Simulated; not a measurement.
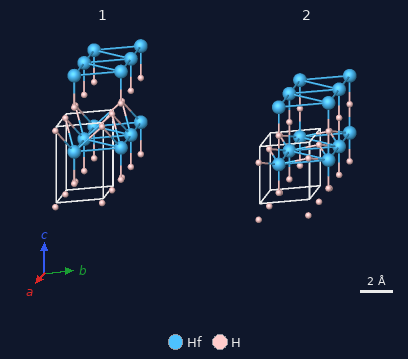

Two geometries of crystalline HfH₂ (a generated structure, set up in P3m1) (coarse preliminary run), drawn at one scale. One is the start of a relaxation, the other its converged end. Style: ball-and-stick. Shown: the cell of the calculation, repeated 3 × 2 × 2 with one cell outlined, slightly off an axis.

Method: DFT PBE, scalar-relativistic, plane waves, PAW. Set-up: plane-wave cutoff 420 eV; k-point mesh 6 × 6 × 4; occupations gaussian; smearing width 0.1 eV; no spin polarisation; cell and atoms relaxed; force threshold 0.04 eV/Å; at most 70 steps.

> Which of the two is the end point?

Structure 2 is the relaxed one. An H atom moves most relative to the cell: 0.44 Å along −c. Largest moves by element: H 0.44 Å, Hf 0.37 Å. The drawn cell changes as follows: a = b 3.135 → 3.340 Å (+6.6 %), c 5.039 → 3.775 Å (−25.1 %); the volume changes by −14.9 %. Among the contacts that change: H–Hf 2.925 → 1.891 Å, H–Hf 2.521 → 1.993 Å, H–Hf 2.114 → 1.885 Å, Hf–Hf 3.135 → 3.340 Å. New bonds form: H–Hf (2.92 → 1.89 Å). Bond angles that change, for instance: Hf–H–Hf 76.9° → 113.9°. The space group stays P3m1 (No. 156). After 9 accepted moves (10 points after the start) the energy has fallen by 1.649 eV per cell of the calculation. The largest force component goes from 1.9 to 0.013 eV/Å. Pressure: −12.01 GPa at the start and 0.12 GPa at the end. The SCF was repeated once at an unchanged geometry on a basis and grid sized afresh for the cell, which shifted the energy by 1.0 meV per cell of the calculation at most.

Cost: the PBE cell relaxation behind this (3 atoms in its input) took 31 s on one thread of Intel Xeon Platinum 8259CL (Skylake/Cascade Lake), with a peak memory of 0.38 GiB. The command was `dft run input.yaml --threads 1 --pin off --max-ram 2560MiB --backend cpu --events-out ev --progress --plain --runs-dir out`. The host was shared with other jobs. The program was a development build.
